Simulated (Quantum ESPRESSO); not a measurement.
## BH$_{3}$S: fields calculation

- system: BH$_{3}$S (5 atoms in the cell)
- method: Kohn-Sham DFT of a periodic cell, B3LYP with D2, PseudoDojo 0.5 SR PBE stringent (Quantum ESPRESSO 7.5)

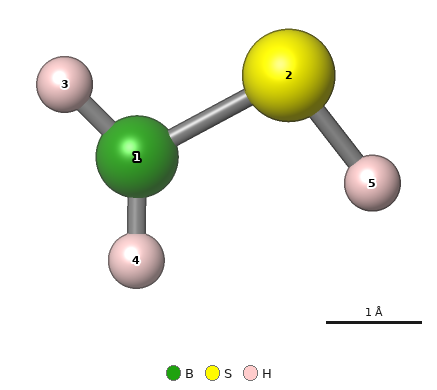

*The input geometry (ball-and-stick view of the molecule without its box, seen on its broad side; atoms are numbered from 1 in the order of the input).*

Bond lengths as drawn: B–H 1.09 Å, B–S 1.83 Å and H–S 1.44 Å.

Input file:
```
&CONTROL
  calculation = 'scf'
  prefix = 'pwscf'
  outdir = './tmp'
  pseudo_dir = './pseudo'
  tprnfor = .true.
  disk_io = 'low'
/
&SYSTEM
  ibrav = 0
  nat = 5
  ntyp = 3
  ecutwfc = 90
  nbnd = 12
  input_dft = 'b3lyp'
  occupations = 'fixed'
  nspin = 2
  starting_magnetization(1) = 0.1667
  starting_magnetization(2) = 0
  starting_magnetization(3) = 0
  tot_magnetization = 60
  nqx1 = 1
  nqx2 = 1
  nqx3 = 1
  ecutfock = 180
  vdw_corr = 'grimme-d2'
  london_s6 = 1.05
  assume_isolated = 'mt'
/
&ELECTRONS
  conv_thr = 1d-07
  electron_maxstep = 80
  mixing_beta = 0.3
  adaptive_thr = .true.
/
ATOMIC_SPECIES
B     10.8100 B.upf
S     32.0600 S.upf
H      1.0080 H.upf
CELL_PARAMETERS angstrom
  13.0000000000    0.0000000000    0.0000000000
   0.0000000000   12.0000000000    0.0000000000
   0.0000000000    0.0000000000   10.0000000000
ATOMIC_POSITIONS crystal
B      0.4739710000    0.4607790000    0.5103000000
S      0.5122700000    0.6072690000    0.4953480000
H      0.3926320000    0.4621750000    0.5345700000
H      0.5337550000    0.3969250000    0.5120220000
H      0.6205430000    0.5916330000    0.4719280000
K_POINTS gamma
```

Command:
```bash
OMP_NUM_THREADS=1 pw.x -in pw.in > pw.out
```

The program's output:
```
This program is part of the open-source Quantum ESPRESSO suite
     for quantum simulation of materials; please cite
         "P. Giannozzi et al., J. Phys.:Condens. Matter 21 395502 (2009);
         "P. Giannozzi et al., J. Phys.:Condens. Matter 29 465901 (2017);
         "P. Giannozzi et al., J. Chem. Phys. 152 154105 (2020);
          URL
     in publications or presentations arising from this work. More details at

     IMPORTANT: XC functional enforced from input :
     Exchange-correlation= B3LYP
                           (   7  12   9   7   0   0   0)
     EXX-fraction              =        0.20
     Any further DFT definition will be discarded
     Please, verify this is what you really want

     gamma-point specific algorithms are used
     Message from routine setup :
     BEWARE: nonlinear core correction is not consistent with hybrid XC

 %%%%%%%%%%%%%%%%%%%%%%%%%%%%%%%%%%%%%%%%%%%%%%%%%%%%%%%%%%%%%%%%%%%%%%%%%%%%%%
     Error in routine setup (1):
     too few spin up bands
 %%%%%%%%%%%%%%%%%%%%%%%%%%%%%%%%%%%%%%%%%%%%%%%%%%%%%%%%%%%%%%%%%%%%%%%%%%%%%%

     stopping ...
```

Outcome:

- outcome: refused by the program
- hardware: 1 thread of AMD EPYC (Zen 3), 189 GiB of memory available, shared host

What went wrong:

Some settings of this run were drawn to be unusual or wrong (spin set to collinear (from off); order set to fm (from nm); fixed_moment set to 60). The program refused the input: “setup (1): too few spin up bands”

Timing: the Quantum ESPRESSO run behind this (5 atoms in its input) lasted 0.15 s of wall time on one thread of AMD EPYC (Zen 3). The machine was shared, so the time is rough.
